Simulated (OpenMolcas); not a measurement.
# [B2H5]− (SMILES B[BH3-]): levels of theory compared

Wanted: a comparison of 5 runs (HF/STO-3G, HF/def2-SVP, B3LYP/3-21G, BLYP/3-21G, CISD/6-31G*) of [B2H5]−. 

The results are computed with OpenMolcas 26.06.

5 further runs of the same task are left out: 1 that didn't finish, 4 set aside as unsound or not needed.

## (1) The molecule

[B2H5]−: 7 atoms, total charge -1, spin state singlet. As SMILES, `B[BH3-]`. Geometry: relaxed at GFN2-xTB.

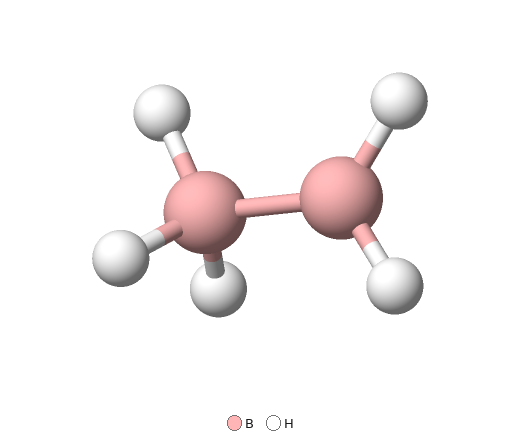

The structure, seen from a chosen angle (boron pink, hydrogen white).

## (2) Energy and forces at HF/STO-3G (run 1)

job.input

```
&GATEWAY
BasLib=$CurrDir
Coord
7
angstrom
B        0.210010      -0.813600       0.474350
B       -0.119910       0.613520      -0.349380
H        1.262150      -1.128320       0.968990
H       -0.606320      -1.678230       0.657480
H       -0.531530       0.371570      -1.495060
H       -1.042200       1.230100       0.207460
H        0.827810       1.404960      -0.463840
Basis=STO-3G
Group=NoSym
&SEWARD
&SCF
Charge=-1
Thresholds=1e-10 1e-07 1e-07 1e-05
PrOrbitals=1 1
&ALASKA
```

The basis set STO-3G is read from a file made from the Basis Set Exchange's data (not shown).

Started as:

```
export MOLCAS_MEM=1860
pymolcas job.input > job.log
```

Output:

```text
--- Start Module: gateway ---
[...]
--- Stop Module: gateway /rc=_RC_ALL_IS_WELL_ ---
[...]
      Basis functions           15
[...]
--- Start Module: scf ---
[...]
       Convergence after  13 Iterations
[...]
::    Total SCF energy                                -51.4794633619
[...]
      Total spin, S                                     0.0000000000
[...]
      Total electronic charge=   16.000000
      Total            charge=   -1.000000
[...]
      Dipole Moment (debye):
      Origin of the operator (angstrom)=    0.0333   -0.0740    0.0462
                   X=  5.3196E-01               Y= -2.3841E+00               Z=  1.3660E+00           Total=  2.7987E+00
      Center of Charge (angstrom)
[...]
--- Stop Module: scf /rc=_RC_ALL_IS_WELL_ ---
--- Start Module: alaska ---
[...]
 *              Molecular gradients               *
 **************************************************
  Irreducible representation: a
 ------------------------------------------------------------------------------------------
                              X                       Y                       Z
 ------------------------------------------------------------------------------------------
  B1               -3.55749335463301E-03    1.38461335946880E-02   -8.82205098970534E-03
  B2                1.36810849746911E-02   -4.21297807870737E-02    2.56481186197439E-02
  H3                1.57287842763876E-02   -4.37206422164194E-03    7.39492943608600E-03
  H4               -1.18928217825574E-02   -1.23710773713217E-02    2.75333826257862E-03
  H5               -1.20549055538266E-02   -8.41447995581224E-04   -3.11625673498588E-02
  H6               -2.45302120146378E-02    2.01740803884773E-02    1.03600227026481E-02
  H7                2.26255634545789E-02    2.56941563924535E-02   -6.17179068149237E-03
 ------------------------------------------------------------------------------------------
--- Stop Module: alaska /rc=_RC_ALL_IS_WELL_ ---
[...]
```

It took 1.1 s on 1 thread of Intel Xeon 6975P-C (Granite Rapids), shared host; peak memory 0.37 GiB.

## (3) Energy and gradient at HF/def2-SVP (run 2)

run.input

```
&GATEWAY
  BasLib=$CurrDir
  BasisSet
  B.def2-SVP....
  B1 0.210010 -0.813600 0.474350 angstrom
  B2 -0.119910 0.613520 -0.349380 angstrom
  End of Basis
  BasisSet
  H.def2-SVP....
  H3 1.262150 -1.128320 0.968990 angstrom
  H4 -0.606320 -1.678230 0.657480 angstrom
  H5 -0.531530 0.371570 -1.495060 angstrom
  H6 -1.042200 1.230100 0.207460 angstrom
  H7 0.827810 1.404960 -0.463840 angstrom
  End of Basis

&SEWARD

&SCF
  Charge=-1
  Thresholds=1e-10 1e-07 1e-07 1e-05
  PrOrbitals=1 1

&ALASKA
```

The basis set def2-SVP is read from a file made from the Basis Set Exchange's data (not shown).

Started as:

```
export MOLCAS_MEM=1860
pymolcas run.input > run.log
```

Output:

```text
--- Start Module: gateway ---
[...]
--- Stop Module: gateway /rc=_RC_ALL_IS_WELL_ ---
[...]
      Basis functions           53
[...]
--- Start Module: scf ---
[...]
       Convergence after  15 Iterations
[...]
::    Total SCF energy                                -52.1764524224
[...]
      Total spin, S                                     0.0000000000
[...]
      Total electronic charge=   16.000000
      Total            charge=   -1.000000
[...]
      Dipole Moment (debye):
      Origin of the operator (angstrom)=    0.0333   -0.0740    0.0462
                   X=  4.9267E-01               Y= -2.3229E+00               Z=  1.3235E+00           Total=  2.7185E+00
      Center of Charge (angstrom)
[...]
--- Stop Module: scf /rc=_RC_ALL_IS_WELL_ ---
--- Start Module: alaska ---
[...]
 *              Molecular gradients               *
 **************************************************
  Irreducible representation: a
 ------------------------------------------------------------------------------------------
                              X                       Y                       Z
 ------------------------------------------------------------------------------------------
  B1               -6.51792163085418E-04    1.07388670219177E-03   -1.23233929812161E-03
  B2               -1.78433635116021E-04   -1.53034761756050E-02    8.12532613813133E-03
  H3               -1.08186105955419E-02    3.04548386243975E-03   -4.85690287543905E-03
  H4                9.19220180346603E-03    8.69255534525326E-03   -1.36540213425551E-03
  H5                2.56730733794108E-03    4.48483614239897E-03    4.90830153533084E-03
  H6                5.40058458279802E-03   -2.43383903187455E-04   -4.76724716347021E-03
  H7               -5.51125733045854E-03   -1.74990197348501E-03   -8.11736202172508E-04
 ------------------------------------------------------------------------------------------
--- Stop Module: alaska /rc=_RC_ALL_IS_WELL_ ---
[...]
```

Wall time 1.9 s (1 thread of Intel Xeon 6975P-C (Granite Rapids), shared host); peak memory 0.38 GiB.

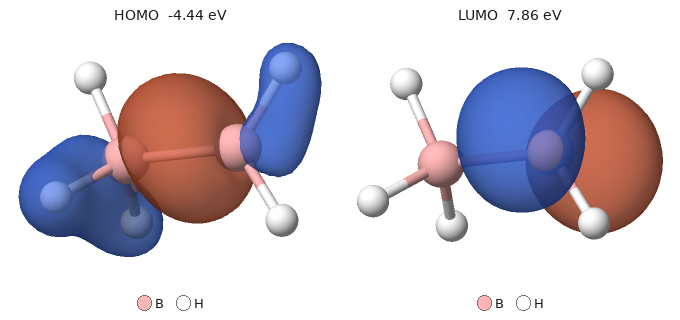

Frontier orbitals of this run, surfaces at ±0.2 Å^-3/2.

## (4) Energy and gradient at B3LYP/3-21G (run 3)

job.input, as its differences from that of step 2:

```diff
@@ -1 +1,3 @@
+* B2H5 Kohn-Sham DFT
+>>> EXPORT MOLCAS_PRINT=2
 &GATEWAY
@@ -12,7 +14,11 @@
 H        0.827810       1.404960      -0.463840
-Basis=STO-3G
+Basis=3-21G
 Group=NoSym
 &SEWARD
+GridInput
+Grid=UltraFine
+End of Grid
 &SCF
 Charge=-1
+KSDFT=B3LYP
 Thresholds=1e-10 1e-07 1e-07 1e-05
```

The basis set 3-21G is read from a file made from the Basis Set Exchange's data (not shown).

Started as:

```
export MOLCAS_MEM=1860
pymolcas job.input > job.log
```

Output:

```text
--- Start Module: gateway ---
[...]
--- Stop Module: gateway /rc=_RC_ALL_IS_WELL_ ---
[...]
      Basis functions           28
[...]
--- Start Module: scf ---
[...]
       Convergence after  14 Iterations
[...]
::    Total KS-DFT energy                             -52.3851851138
[...]
      Total spin, S                                     0.0000000000
[...]
      Total electronic charge=   16.000000
      Total            charge=   -1.000000
[...]
      Dipole Moment (debye):
      Origin of the operator (angstrom)=    0.0333   -0.0740    0.0462
                   X=  2.5953E-01               Y= -1.8015E+00               Z=  9.9431E-01           Total=  2.0739E+00
      Center of Charge (angstrom)
[...]
--- Stop Module: scf /rc=_RC_ALL_IS_WELL_ ---
[...]
--- Start Module: alaska ---
[...]
 *              Molecular gradients               *
 **************************************************
  Irreducible representation: a
 ------------------------------------------------------------------------------------------
                              X                       Y                       Z
 ------------------------------------------------------------------------------------------
  B1                2.54894835750291E-03   -1.01179201556902E-02    5.43193543751053E-03
  B2               -6.35952683179100E-03   -6.61467226179924E-03    1.92100385651572E-03
  H3               -8.81614516643170E-03    2.66406758920634E-03   -4.03045667865887E-03
  H4                7.59227335404367E-03    7.71829222025477E-03   -1.38884970319991E-03
  H5                2.59235945931080E-03    2.38103038924450E-03   -2.30526117599217E-04
  H6                2.66625130960407E-03    2.25280105922576E-03   -6.86213963774107E-04
  H7               -2.24160482240388E-04    1.71640115955740E-03   -1.01689283079337E-03
 ------------------------------------------------------------------------------------------
--- Stop Module: alaska /rc=_RC_ALL_IS_WELL_ ---
[...]
```

Run time: 6.9 s. Hardware: 1 thread of Intel Xeon 6975P-C (Granite Rapids), shared host; peak memory 0.37 GiB.

Run 4 isn't shown in full; the table further down has it.

## (5) A single-point energy at CISD/6-31G(d) (Cartesian functions) (run 5)

coord.xyz

```xyz
7

B      0.210010    -0.813600     0.474350
B     -0.119910     0.613520    -0.349380
H      1.262150    -1.128320     0.968990
H     -0.606320    -1.678230     0.657480
H     -0.531530     0.371570    -1.495060
H     -1.042200     1.230100     0.207460
H      0.827810     1.404960    -0.463840
```

calc.inp

```
&GATEWAY
COORD = coord.xyz
BASIS = 6-31G*
GROUP = NoSym
&SEWARD
&SCF
CHARGE = -1
PRORBITALS = 0
&MOTRA
FROZEN = 2
&GUGA
ELECTRONS = 12
SPIN = 1
INACTIVE = 6
ACTIVE = 0
CIALL = 1
&CPF
SDCI
```

Started as:

```
export MOLCAS_MEM=1860
pymolcas calc.inp > calc.log
```

Output:

```text
--- Start Module: gateway ---
[...]
--- Stop Module: gateway /rc=_RC_ALL_IS_WELL_ ---
[...]
      Basis functions           40
[...]
       Convergence after  12 Iterations
[...]
::    Total SCF energy                                -52.2069680102
[...]
      Total spin, S                                     0.0000000000
[...]
      *** WARNING: Default frozen orbitals is overwritten by user input.
      *** Default values:   2
[...]
--- Start Module: guga ---
[...]
--- Stop Module: guga /rc=_RC_ALL_IS_WELL_ ---
--- Start Module: cpf ---
[...]
      Active orbitals                            0       0
[...]
      Spin quantum number                      0.0
[...]
     FINAL CI ENERGY           -52.40097330
     FINAL CORRELATION ENERGY   -0.19400529  REFERENCE ENERGY     -52.20696801
[...]
     REL. CI ENERGY            -52.40097330
[...]
      Total electronic charge=   16.000000
      Total            charge=   -1.000000
[...]
      Dipole Moment (debye):
      Origin of the operator (angstrom)=    0.0333   -0.0740    0.0462
                   X=  4.0776E-01               Y= -2.1069E+00               Z=  1.1906E+00           Total=  2.4541E+00
      Quadrupole Moment (debye*angstrom):
[...]
--- Stop Module: cpf /rc=_RC_ALL_IS_WELL_ ---
[...]
```

Run time: 1.5 s. Hardware: 1 thread of Intel Xeon 6975P-C (Granite Rapids), shared host; peak memory 0.37 GiB.

## (6) Overview of the runs

```csv
run,level,integration grid,Cartesian functions,energy (Eh),HOMO energy (eV),LUMO energy (eV),HOMO–LUMO gap (eV),wall time
1,HF/STO-3G,–,no,-51.479463,-1.57,13.99,15.56,1.1 s
2,HF/def2-SVP,–,no,-52.176452,-4.44,7.86,12.29,1.9 s
3,B3LYP/3-21G,UltraFine,no,-52.385185,-0.66,4.70,5.37,6.9 s
4,BLYP/3-21G,UltraFine,no,-52.316767,0.63,4.18,3.55,6.6 s
5,CISD/6-31G* (Cartesian functions),–,yes,-52.400973,-4.17,8.64,12.81,1.5 s
```

## (7) What came out

| quantity | value |
| --- | --- |
| run 5: total energy | -52.40097 Eh |
| run 5: HOMO energy (Hartree–Fock orbitals) | -4.17 eV |
| run 5: LUMO energy (Hartree–Fock orbitals) | 8.64 eV |
| run 5: HOMO–LUMO gap (to an unbound level, set by the basis) | 12.81 eV |
| run 5: correlation energy (2 core orbitals frozen) | -194.0 mEh |

What this shows: Over runs 1, 2, 3, 4 the HOMO–LUMO gap runs from 3.55 eV (BLYP/3-21G) to 15.56 eV (HF/STO-3G). The two ends differ in method and basis. The empty levels of an anion lie above zero and hang on the basis. Totals of different functionals can't be ranked against each other. In run 4 the HOMO lies above zero, so the outermost electron may be held by the basis alone. In run 1 the basis is minimal, so the values are rough. All runs together took 18 s, the longest 6.9 s.
